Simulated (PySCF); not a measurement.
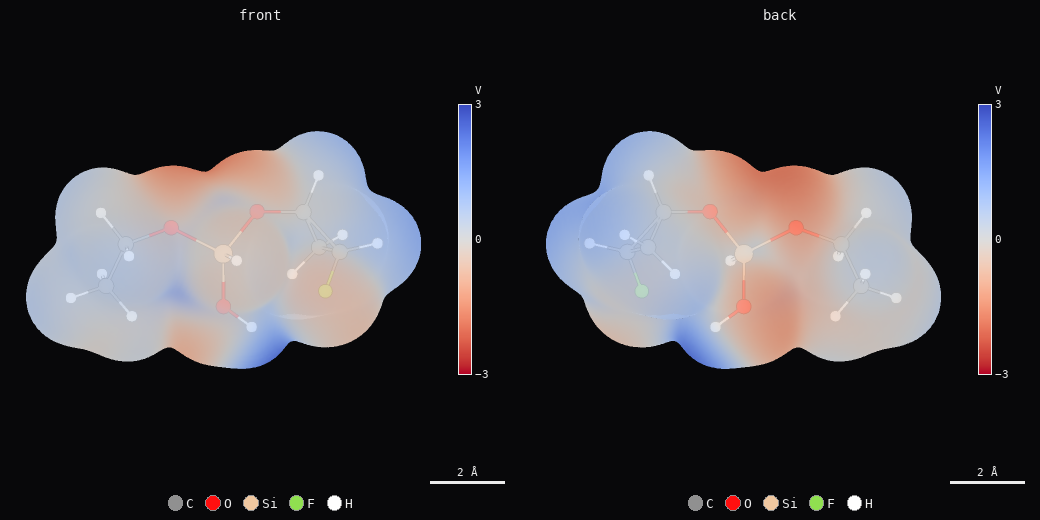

The picture shows: C5H11FO3Si. The electrostatic potential painted on the density surface at 0.002 e/bohr³, seen from the front and from behind; the colour scale runs from red (negative) to blue (positive).

Geometry: GFN2-xTB.

Level of theory: PBE0/pcSseg-1, SCF density, gas phase, non-relativistic in PySCF 2.14.0.

```yaml
atoms:
  - { symbol: C, position_ang: [-3.1862, 0.2629, -1.1244] }
  - { symbol: C, position_ang: [-2.8954, -0.1227, 0.3183] }
  - { symbol: O, position_ang: [-1.5960, 0.2225, 0.7012] }
  - { symbol: Si, position_ang: [-0.2319, -0.5253, 0.3045] }
  - { symbol: O, position_ang: [-0.0075, -0.4560, -1.3093] }
  - { symbol: O, position_ang: [0.7903, 0.3679, 1.1985] }
  - { symbol: C, position_ang: [2.1372, 0.5335, 1.1504] }
  - { symbol: C, position_ang: [2.8307, 1.0077, -0.1026] }
  - { symbol: C, position_ang: [3.0639, -0.3825, 0.4016] }
  - { symbol: F, position_ang: [2.5399, -1.4165, -0.3217] }
  - { symbol: H, position_ang: [-3.0681, 1.3358, -1.2504] }
  - { symbol: H, position_ang: [-2.4828, -0.2412, -1.7804] }
  - { symbol: H, position_ang: [-4.2014, -0.0197, -1.3902] }
  - { symbol: H, position_ang: [-3.0428, -1.2010, 0.4517] }
  - { symbol: H, position_ang: [-3.5713, 0.4076, 0.9980] }
  - { symbol: H, position_ang: [-0.1946, -1.9187, 0.7390] }
  - { symbol: H, position_ang: [0.7451, -0.8963, -1.6980] }
  - { symbol: H, position_ang: [2.5132, 0.9058, 2.0999] }
  - { symbol: H, position_ang: [2.2049, 1.1045, -0.9756] }
  - { symbol: H, position_ang: [3.6305, 1.7276, -0.0355] }
  - { symbol: H, position_ang: [4.0134, -0.6790, 0.8287] }
```

Describe the electrostatic potential map.

The most negative region (about −1.8 V, or −42 kcal/mol for a unit charge) lies over O3, the most positive (about +2.1 V, or +48 kcal/mol for a unit charge) over H17. O3 is a likely acceptor of a hydrogen bond.

How polar is the molecule by this calculation?

Its dipole moment is 1.89 D.

The PBE0/pcSseg-1 NMR shielding run behind this (21 atoms in its input) took 1.9 min on one thread of Arm Neoverse N1, with a peak memory of 1.1 GiB. The host was shared, so the time is rough.
